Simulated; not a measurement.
# Pt(111) with 4 layers of random Pt-Pd, 2x2: scattering by chemical disorder, part 2 of 2

How strongly does chemical disorder scatter in Pt(111) with 4 layers of random Pt-Pd, 2x2?

unnamed code; plane-wave DFT, PBE, PAW files; ballistic transport by layer matching (Landauer), zero bias; PAW set soft_1.

So far. Step 2 (With 4 alloy layers): Over the solved energies the transmission per spin lies between 4.08 and 5.02, out of 6.67 channels of the lead on average (up to 7.22).

## (3) With 8 alloy layers

System of this step: Pt(111) with 8 layers of random Pt-Pd, 2x2. The cell holds 56 atoms: 32 Pt and 24 Pd. Its edges and angles: a = 5.546 Å, b = 5.546 Å, c = 31.740 Å, α = 87.5°, β = 92.5°, γ = 120.0°. It derives from Pt. Regions: lead, 24 atoms (24 Pt); scattering region, 32 atoms (8 Pt and 24 Pd). The structure is stacked along c, and the current runs across the ab planes.

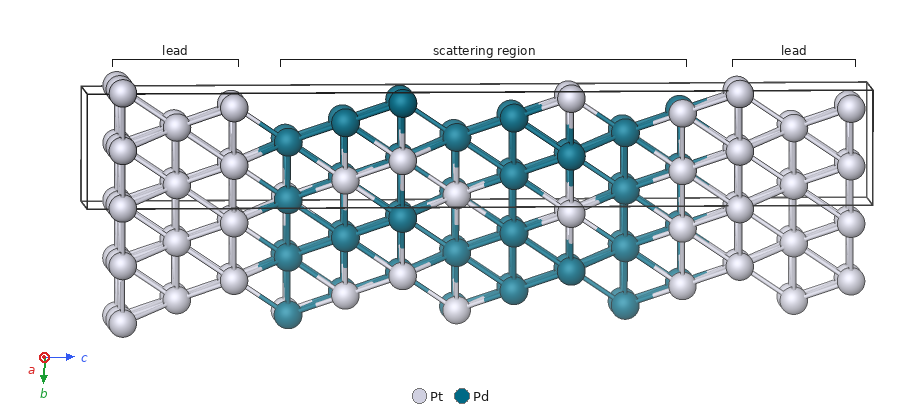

The cell of this step (platinum light grey, palladium blue). 1×2×1 cells are drawn. Some periodic images of atoms are drawn too.

The input, input.yaml:

```yaml
crystal:
  lattice:
    - [5.5462627489, 0.0, 0.0]
    - [-2.7731313745, 4.8032044366, 0.0]
    - [-1.3865656872, 0.8005340728, 31.6995319999]
  atoms:
    - { symbol: Pt, position: [0.005952381, 0.994047619, 0.0357142857] }
    - { symbol: Pt, position: [0.005952381, 0.494047619, 0.0357142857] }
    - { symbol: Pt, position: [0.505952381, 0.994047619, 0.0357142857] }
    - { symbol: Pt, position: [0.505952381, 0.494047619, 0.0357142857] }
    - { symbol: Pt, position: [0.1845238095, 0.3154761905, 0.1071428571] }
    - { symbol: Pt, position: [0.1845238095, 0.8154761905, 0.1071428571] }
    - { symbol: Pt, position: [0.6845238095, 0.3154761905, 0.1071428571] }
    - { symbol: Pt, position: [0.6845238095, 0.8154761905, 0.1071428571] }
    - { symbol: Pt, position: [0.3630952381, 0.1369047619, 0.1785714286] }
    - { symbol: Pt, position: [0.3630952381, 0.6369047619, 0.1785714286] }
    - { symbol: Pt, position: [0.8630952381, 0.1369047619, 0.1785714286] }
    - { symbol: Pt, position: [0.8630952381, 0.6369047619, 0.1785714286] }
    - { symbol: Pt, position: [0.0416666667, 0.9583333333, 0.25] }
    - { symbol: Pd, position: [0.0416666667, 0.4583333333, 0.25] }
    - { symbol: Pd, position: [0.5416666667, 0.9583333333, 0.25] }
    - { symbol: Pd, position: [0.5416666667, 0.4583333333, 0.25] }
    - { symbol: Pd, position: [0.2202380952, 0.2797619048, 0.3214285714] }
    - { symbol: Pd, position: [0.2202380952, 0.7797619048, 0.3214285714] }
    - { symbol: Pd, position: [0.7202380952, 0.2797619048, 0.3214285714] }
    - { symbol: Pt, position: [0.7202380952, 0.7797619048, 0.3214285714] }
    - { symbol: Pd, position: [0.3988095238, 0.1011904762, 0.3928571429] }
    - { symbol: Pd, position: [0.3988095238, 0.6011904762, 0.3928571429] }
    - { symbol: Pd, position: [0.8988095238, 0.1011904762, 0.3928571429] }
    - { symbol: Pt, position: [0.8988095238, 0.6011904762, 0.3928571429] }
    - { symbol: Pd, position: [0.0773809524, 0.9226190476, 0.4642857143] }
    - { symbol: Pd, position: [0.0773809524, 0.4226190476, 0.4642857143] }
    - { symbol: Pt, position: [0.5773809524, 0.9226190476, 0.4642857143] }
    - { symbol: Pd, position: [0.5773809524, 0.4226190476, 0.4642857143] }
    - { symbol: Pd, position: [0.255952381, 0.244047619, 0.5357142857] }
    - { symbol: Pd, position: [0.255952381, 0.744047619, 0.5357142857] }
    - { symbol: Pd, position: [0.755952381, 0.244047619, 0.5357142857] }
    - { symbol: Pd, position: [0.755952381, 0.744047619, 0.5357142857] }
    - { symbol: Pt, position: [0.4345238095, 0.0654761905, 0.6071428571] }
    - { symbol: Pd, position: [0.4345238095, 0.5654761905, 0.6071428571] }
    - { symbol: Pt, position: [0.9345238095, 0.0654761905, 0.6071428571] }
    - { symbol: Pd, position: [0.9345238095, 0.5654761905, 0.6071428571] }
    - { symbol: Pd, position: [0.1130952381, 0.8869047619, 0.6785714286] }
    - { symbol: Pd, position: [0.1130952381, 0.3869047619, 0.6785714286] }
    - { symbol: Pd, position: [0.6130952381, 0.8869047619, 0.6785714286] }
    - { symbol: Pd, position: [0.6130952381, 0.3869047619, 0.6785714286] }
    - { symbol: Pd, position: [0.2916666667, 0.2083333333, 0.75] }
    - { symbol: Pd, position: [0.2916666667, 0.7083333333, 0.75] }
    - { symbol: Pt, position: [0.7916666667, 0.2083333333, 0.75] }
    - { symbol: Pt, position: [0.7916666667, 0.7083333333, 0.75] }
    - { symbol: Pt, position: [0.4702380952, 0.0297619048, 0.8214285714] }
    - { symbol: Pt, position: [0.4702380952, 0.5297619048, 0.8214285714] }
    - { symbol: Pt, position: [0.9702380952, 0.0297619048, 0.8214285714] }
    - { symbol: Pt, position: [0.9702380952, 0.5297619048, 0.8214285714] }
    - { symbol: Pt, position: [0.1488095238, 0.8511904762, 0.8928571429] }
    - { symbol: Pt, position: [0.1488095238, 0.3511904762, 0.8928571429] }
    - { symbol: Pt, position: [0.6488095238, 0.8511904762, 0.8928571429] }
    - { symbol: Pt, position: [0.6488095238, 0.3511904762, 0.8928571429] }
    - { symbol: Pt, position: [0.3273809524, 0.1726190476, 0.9642857143] }
    - { symbol: Pt, position: [0.3273809524, 0.6726190476, 0.9642857143] }
    - { symbol: Pt, position: [0.8273809524, 0.1726190476, 0.9642857143] }
    - { symbol: Pt, position: [0.8273809524, 0.6726190476, 0.9642857143] }
kpoints:
  mp_grid: { grid: [5, 5, 1] }
hamiltonian:
  xc: pbe
  pseudopotentials: { kind: paw, paw: { folder: soft_1 } }
scf:
  occupations: { method: fermi_dirac, width: 0.1 }
output:
  transmission:
    leads: [[0, 4]]
    kmesh: [10, 10]
    e_range: [-0.05, 0.05]
    de: 0.05
  write_potential: true
  write_density: true
  volumetric_format: npy
```

Started as:

```bash
dft run input.yaml --threads 4 --pin off --max-ram 15360MiB --backend cpu --events-out ev --progress --plain --runs-dir out
```

Numbers of over 12 decimals in the logs are rounded to 6 here.

What it wrote:

```text
[...]
Crystal: 56 atoms, lattice volume = 844.470 Å³
Basis set: ecut = 420 eV, 16521 PW (Γ)
Bands: 605, of which v1, the nominal top of the filled ones, is band 504 counted from 1 (503 counted from 0)
Symmetry: 1 space group operations
[...]
k-points: 13 of 25 (time reversal used)
[...]
SCF iter   1: F=—  HF=-568194.819126 eV  |F-HF|=—  |Δ(HF+E_count)|=         —  Δρ=1.76e-1  dr2=4.39e3  ethr=3.10e-3  ⟨swp⟩=4.0  Hψ=23075  notcnv=0  defer=267
[...]
SCF iter  13: F=-568142.239946 eV  HF=-568142.239946 eV  |F-HF|=1.58e-8  |Δ(HF+E_count)|=  9.31e-10  Δρ=2.19e-7  dr2=1.60e-8  ethr=9.92e-12  ⟨swp⟩=8.4  Hψ=18667  notcnv=0
SCF 1 converged in 13 iterations: F = -568142.239946 eV  dr2 = 1.60e-8
[...]
transmission: 293 of 2912 steps passed
transmission: 585 of 2912 steps passed
[...]
transmission: 2912 of 2912 steps passed
SCF converged after 13 iterations
Free energy (F): -568142.239946 eV
[...]
Internal energy: -568139.078421 eV  (E = F + TS)
E sigma→0 (E₀):  -568140.659184 eV
Entropy (-TS):   -3.161525 eV (-56.456 meV/atom)
Fermi energy:    21.558174 eV
[...]
--- Band table (eV; the first three rows and the last of 13) ---
  k-point 0: bands = [... 500 lower, 21.7380, 21.7439, 21.7704, 21.7899, 21.7932, 21.7968, 21.8030, 21.8177, ... 97 higher]
  k-point 1: bands = [... 500 lower, 21.5271, 21.5445, 21.5550, 21.5652, 21.5786, 21.5987, 21.6275, 21.6672, ... 97 higher]
  k-point 2: bands = [... 500 lower, 21.5070, 21.5271, 21.5485, 21.5752, 21.5858, 21.5988, 21.6128, 21.6409, ... 97 higher]
  k-point 12: bands = [... 500 lower, 21.4621, 21.4759, 21.5057, 21.5261, 21.5563, 21.5635, 21.5686, 21.6124, ... 97 higher]
--- Transmission ---
  basis      : 241 plane waves across, 56 finite elements along
  points     : 52, standing for a mesh of 10 x 10
[...]
channels       : 6.890000e0 a spin
[...]
junction   : crystal 0 to crystal 0, 0.70 to 30.13 Å
    transmission   : 3.743274e0 a spin
[...]
```

It took 22 min on 4 threads of Arm Neoverse V1, shared host; peak memory 9.7 GiB; 81 min of CPU time.

Numbers from this step:

```yaml
free_energy: -568142.2399 eV
energy_at_zero_smearing: -568140.6592 eV
fermi_energy: 21.56 eV
transmission_per_spin_nearest_the_fermi_level: 3.743
open_channels_per_spin_nearest_the_fermi_level: 6.89
step_of_the_lead_s_potential: 13.1 meV
```

Per spin. The transmission, zone mean by energy, zero at the Fermi level:

```tsv
energy (eV)	transmission, zone mean
-0.0500	4.28
0.0000	3.74
0.0500	3.37
```

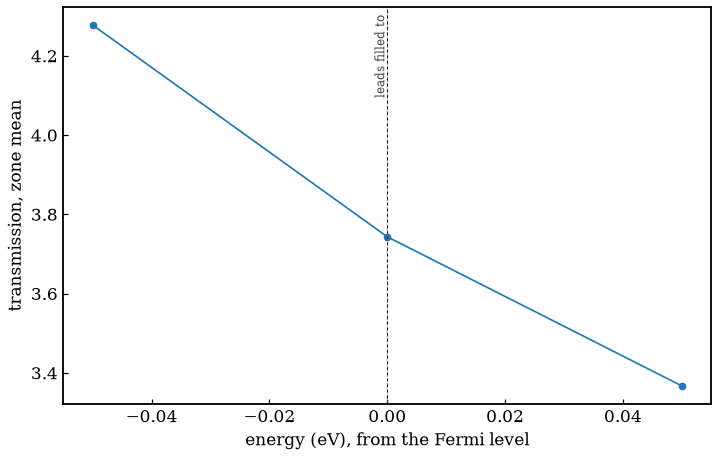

Transmission, zone mean against energy.

Over the solved energies the transmission per spin lies between 3.37 and 4.28, out of 6.79 channels of the lead on average (up to 7.28).

## (4) With 12 alloy layers

System of this step: Pt(111) with 12 layers of random Pt-Pd, 2x2. The cell holds 72 atoms: 36 Pt and 36 Pd. Its edges and angles: a = 5.546 Å, b = 5.546 Å, c = 40.757 Å, α = 90.0°, β = 90.0°, γ = 120.0°. It derives from Pt. Regions: lead, 24 atoms (24 Pt); scattering region, 48 atoms (36 Pd and 12 Pt). The structure is stacked along c, and the current runs across the ab planes.

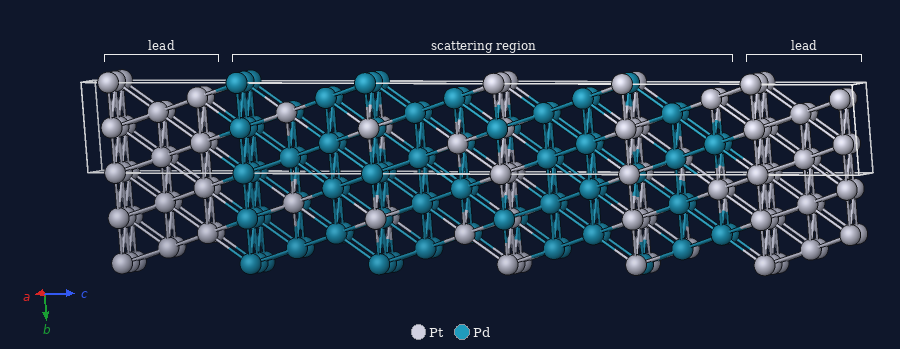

The cell of this step (platinum light grey, palladium blue). 1×2×1 cells are drawn. Some periodic images of atoms are drawn too.

The input, input.yaml:

```yaml
crystal:
  lattice:
    - [5.5462627489, 0.0, 0.0]
    - [-2.7731313745, 4.8032044366, 0.0]
    - [0.0, 0.0, 40.7565411427]
  atoms:
    - { symbol: Pt, position: [0.0, 0.0, 0.0277777778] }
    - { symbol: Pt, position: [0.0, 0.5, 0.0277777778] }
    - { symbol: Pt, position: [0.5, 0.0, 0.0277777778] }
    - { symbol: Pt, position: [0.5, 0.5, 0.0277777778] }
    - { symbol: Pt, position: [0.1666666667, 0.3333333333, 0.0833333333] }
    - { symbol: Pt, position: [0.1666666667, 0.8333333333, 0.0833333333] }
    - { symbol: Pt, position: [0.6666666667, 0.3333333333, 0.0833333333] }
    - { symbol: Pt, position: [0.6666666667, 0.8333333333, 0.0833333333] }
    - { symbol: Pt, position: [0.3333333333, 0.1666666667, 0.1388888889] }
    - { symbol: Pt, position: [0.3333333333, 0.6666666667, 0.1388888889] }
    - { symbol: Pt, position: [0.8333333333, 0.1666666667, 0.1388888889] }
    - { symbol: Pt, position: [0.8333333333, 0.6666666667, 0.1388888889] }
    - { symbol: Pd, position: [0.0, 0.0, 0.1944444444] }
    - { symbol: Pd, position: [0.0, 0.5, 0.1944444444] }
    - { symbol: Pd, position: [0.5, 0.0, 0.1944444444] }
    - { symbol: Pd, position: [0.5, 0.5, 0.1944444444] }
    - { symbol: Pd, position: [0.1666666667, 0.3333333333, 0.25] }
    - { symbol: Pd, position: [0.1666666667, 0.8333333333, 0.25] }
    - { symbol: Pt, position: [0.6666666667, 0.3333333333, 0.25] }
    - { symbol: Pd, position: [0.6666666667, 0.8333333333, 0.25] }
    - { symbol: Pd, position: [0.3333333333, 0.1666666667, 0.3055555556] }
    - { symbol: Pd, position: [0.3333333333, 0.6666666667, 0.3055555556] }
    - { symbol: Pd, position: [0.8333333333, 0.1666666667, 0.3055555556] }
    - { symbol: Pd, position: [0.8333333333, 0.6666666667, 0.3055555556] }
    - { symbol: Pd, position: [0.0, 0.0, 0.3611111111] }
    - { symbol: Pt, position: [0.0, 0.5, 0.3611111111] }
    - { symbol: Pd, position: [0.5, 0.0, 0.3611111111] }
    - { symbol: Pd, position: [0.5, 0.5, 0.3611111111] }
    - { symbol: Pd, position: [0.1666666667, 0.3333333333, 0.4166666667] }
    - { symbol: Pd, position: [0.1666666667, 0.8333333333, 0.4166666667] }
    - { symbol: Pd, position: [0.6666666667, 0.3333333333, 0.4166666667] }
    - { symbol: Pd, position: [0.6666666667, 0.8333333333, 0.4166666667] }
    - { symbol: Pd, position: [0.3333333333, 0.1666666667, 0.4722222222] }
    - { symbol: Pd, position: [0.3333333333, 0.6666666667, 0.4722222222] }
    - { symbol: Pd, position: [0.8333333333, 0.1666666667, 0.4722222222] }
    - { symbol: Pt, position: [0.8333333333, 0.6666666667, 0.4722222222] }
    - { symbol: Pt, position: [0.0, 0.0, 0.5277777778] }
    - { symbol: Pd, position: [0.0, 0.5, 0.5277777778] }
    - { symbol: Pt, position: [0.5, 0.0, 0.5277777778] }
    - { symbol: Pt, position: [0.5, 0.5, 0.5277777778] }
    - { symbol: Pd, position: [0.1666666667, 0.3333333333, 0.5833333333] }
    - { symbol: Pd, position: [0.1666666667, 0.8333333333, 0.5833333333] }
    - { symbol: Pd, position: [0.6666666667, 0.3333333333, 0.5833333333] }
    - { symbol: Pd, position: [0.6666666667, 0.8333333333, 0.5833333333] }
    - { symbol: Pd, position: [0.3333333333, 0.1666666667, 0.6388888889] }
    - { symbol: Pd, position: [0.3333333333, 0.6666666667, 0.6388888889] }
    - { symbol: Pd, position: [0.8333333333, 0.1666666667, 0.6388888889] }
    - { symbol: Pd, position: [0.8333333333, 0.6666666667, 0.6388888889] }
    - { symbol: Pt, position: [0.0, 0.0, 0.6944444444] }
    - { symbol: Pt, position: [0.0, 0.5, 0.6944444444] }
    - { symbol: Pd, position: [0.5, 0.0, 0.6944444444] }
    - { symbol: Pt, position: [0.5, 0.5, 0.6944444444] }
    - { symbol: Pd, position: [0.1666666667, 0.3333333333, 0.75] }
    - { symbol: Pt, position: [0.1666666667, 0.8333333333, 0.75] }
    - { symbol: Pd, position: [0.6666666667, 0.3333333333, 0.75] }
    - { symbol: Pd, position: [0.6666666667, 0.8333333333, 0.75] }
    - { symbol: Pt, position: [0.3333333333, 0.1666666667, 0.8055555556] }
    - { symbol: Pd, position: [0.3333333333, 0.6666666667, 0.8055555556] }
    - { symbol: Pt, position: [0.8333333333, 0.1666666667, 0.8055555556] }
    - { symbol: Pd, position: [0.8333333333, 0.6666666667, 0.8055555556] }
    - { symbol: Pt, position: [0.0, 0.0, 0.8611111111] }
    - { symbol: Pt, position: [0.0, 0.5, 0.8611111111] }
    - { symbol: Pt, position: [0.5, 0.0, 0.8611111111] }
    - { symbol: Pt, position: [0.5, 0.5, 0.8611111111] }
    - { symbol: Pt, position: [0.1666666667, 0.3333333333, 0.9166666667] }
    - { symbol: Pt, position: [0.1666666667, 0.8333333333, 0.9166666667] }
    - { symbol: Pt, position: [0.6666666667, 0.3333333333, 0.9166666667] }
    - { symbol: Pt, position: [0.6666666667, 0.8333333333, 0.9166666667] }
    - { symbol: Pt, position: [0.3333333333, 0.1666666667, 0.9722222222] }
    - { symbol: Pt, position: [0.3333333333, 0.6666666667, 0.9722222222] }
    - { symbol: Pt, position: [0.8333333333, 0.1666666667, 0.9722222222] }
    - { symbol: Pt, position: [0.8333333333, 0.6666666667, 0.9722222222] }
kpoints:
  mp_grid: { grid: [5, 5, 1] }
hamiltonian:
  xc: pbe
  pseudopotentials: { kind: paw, paw: { folder: soft_1 } }
scf:
  occupations: { method: fermi_dirac, width: 0.1 }
output:
  transmission:
    leads: [[0, 4]]
    kmesh: [10, 10]
    e_range: [-0.05, 0.05]
    de: 0.05
  write_potential: true
  write_density: true
  volumetric_format: npy
```

What it wrote:

```text
[...]
Crystal: 72 atoms, lattice volume = 1085.747 Å³
Basis set: ecut = 420 eV, 21305 PW (Γ)
Bands: 778, of which v1, the nominal top of the filled ones, is band 648 counted from 1 (647 counted from 0)
Symmetry: 1 space group operations
[...]
k-points: 13 of 25 (time reversal used)
[...]
SCF iter   1: F=—  HF=-701985.794359 eV  |F-HF|=—  |Δ(HF+E_count)|=         —  Δρ=1.73e-1  dr2=7.06e3  ethr=3.10e-3  ⟨swp⟩=4.4  Hψ=29802  notcnv=0  defer=323
[...]
SCF iter  13: F=-701916.670176 eV  HF=-701916.670176 eV  |F-HF|=9.43e-9  |Δ(HF+E_count)|=  5.82e-10  Δρ=2.28e-7  dr2=9.54e-9  ethr=7.72e-12  ⟨swp⟩=1.0  Hψ=19248  notcnv=0
SCF 1 converged in 13 iterations: F = -701916.670176 eV  dr2 = 9.54e-9
[...]
transmission: 372 of 3692 steps passed
transmission: 742 of 3692 steps passed
[...]
transmission: 3692 of 3692 steps passed
SCF converged after 13 iterations
Free energy (F): -701916.670176 eV
[...]
Internal energy: -701912.571294 eV  (E = F + TS)
E sigma→0 (E₀):  -701914.620735 eV
Entropy (-TS):   -4.098882 eV (-56.929 meV/atom)
Fermi energy:    21.250814 eV
[...]
--- Band table (eV; the first three rows and the last of 13) ---
  k-point 0: bands = [... 644 lower, 21.4264, 21.4361, 21.4401, 21.4481, 21.4543, 21.4633, 21.4659, 21.4729, ... 126 higher]
  k-point 1: bands = [... 644 lower, 21.2246, 21.2256, 21.2343, 21.2582, 21.2725, 21.3220, 21.3334, 21.3427, ... 126 higher]
  k-point 2: bands = [... 644 lower, 21.2161, 21.2354, 21.2518, 21.2671, 21.2705, 21.2907, 21.2960, 21.3028, ... 126 higher]
  k-point 12: bands = [... 644 lower, 21.1894, 21.2017, 21.2093, 21.2244, 21.2499, 21.2641, 21.2841, 21.3027, ... 126 higher]
--- Transmission ---
  basis      : 241 plane waves across, 71 finite elements along
  points     : 52, standing for a mesh of 10 x 10
[...]
channels       : 6.770000e0 a spin
[...]
junction   : crystal 0 to crystal 0, 0.70 to 39.19 Å
    transmission   : 3.444253e0 a spin
[...]
```

The job ended after 36 min (4 threads; peak memory 8.5 GiB).

This step gave:

| Item | Value |
| --- | --- |
| free energy | -701916.6702 eV |
| energy at zero smearing | -701914.6207 eV |
| Fermi energy | 21.25 eV |
| transmission per spin nearest the Fermi level | 3.444 |
| open channels per spin nearest the Fermi level | 6.77 |
| step of the lead's potential | 12 meV |

Per spin. Table of transmission, zone mean by energy, zero at the Fermi level:

```tsv
energy (eV)	transmission, zone mean
-0.0500	3.83
0.0000	3.44
0.0500	3.00
```

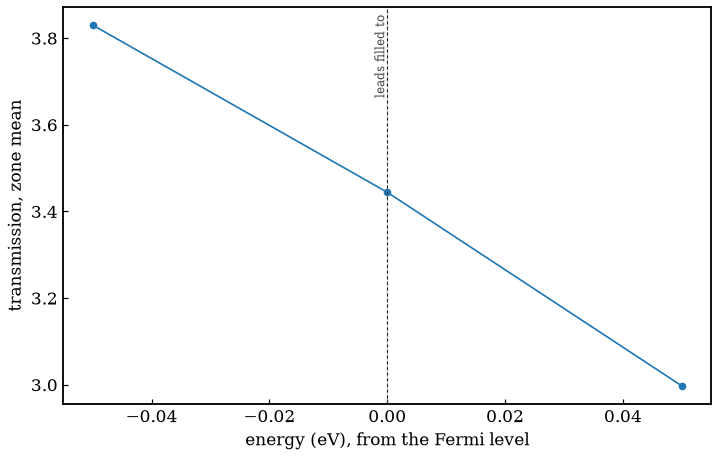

Transmission, zone mean against energy.

Over the solved energies the transmission per spin lies between 3.00 and 3.83, out of 6.75 channels of the lead on average (up to 7.28).

## (5) The fit

This step: plane-wave DFT, PBE, PAW files; ballistic transport by layer matching (Landauer), zero bias; residual resistivity from the slope of the area resistance, atoms on the host's lattice; PAW set soft_1.

Numbers from this step:

```yaml
resistivity: 13.78 µΩ cm
intercept: 0.1305 fΩ m²
scatter_about_the_fit: 0.01385 fΩ m²
```

Resistance, by row:

```tsv
run	length (Å)	T	channels N	RA (fΩ m²)
n4	9.057	4.52	6.673	0.2455
n8	18.11	3.796	6.793	0.3997
n12	27.17	3.424	6.753	0.4951
```

Table of area resistance by length of the alloy:

```tsv
length of the alloy (Å)	area resistance (fΩ m²)
9.06	0.245
18.11	0.400
27.17	0.495
```

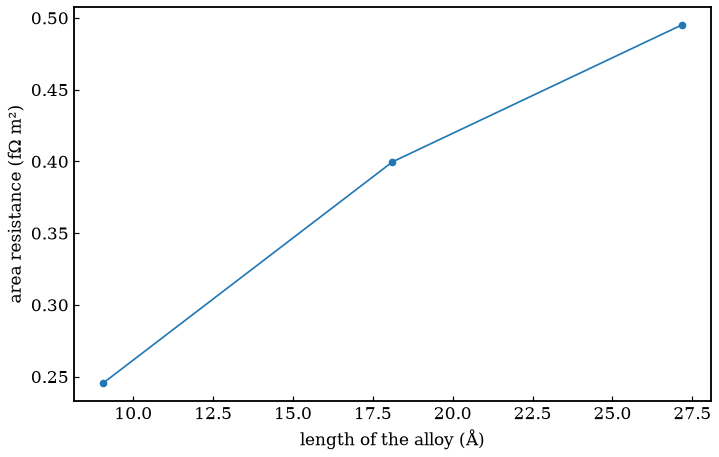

Area resistance, plotted against length of the alloy.

The area resistance goes from 0.25 to 0.50 fΩ m² between 9.1 and 27.2 Å, a slope of 14 µΩ cm.

By hand from the end points: (0.4951 − 0.2455) fΩ m² / (27.17 − 9.06) Å = 14 µΩ cm, since 1 fΩ m² per Å is 1000 µΩ cm.

## (6) What came out

* resistivity from the slope: 13.8 µΩ cm
* area resistance over 9.06 Å: 0.245 fΩ m²
* area resistance over 18.1 Å: 0.400 fΩ m²
* area resistance over 27.2 Å: 0.495 fΩ m²

The slope gives 14 µΩ cm. The points scatter by 0.014 fΩ m² about the line, with one random draw a length in a 2x2 cell, so the slope is a rough value. The lead's own channel count moves between the runs (6.67, 6.79 and 6.75), which shifts RA and the slope too. Read with a model of isotropic scattering on a spherical Fermi surface and the lead's 1.9×10¹⁵ S/m², this slope means a mean free path near 29 Å (a rough figure, since the alloy's own channel count differs); over these lengths the model's slope is 1.04 times its bulk resistivity, which would be 13 µΩ cm. The atoms sit on the host's lattice, so scattering by size misfit is left out. Spin-orbit coupling is left out, which matters for Pt.

[Logs are printed without paths, hosts, clocks, repeated set-up lines and the standing remarks that a program may print on its own settings, such as how far it seeks lower states.]

[Hosts, paths, dates, database ids (printed as entryN), source tags and the programs' standing remarks are cut or masked in the printed files.]
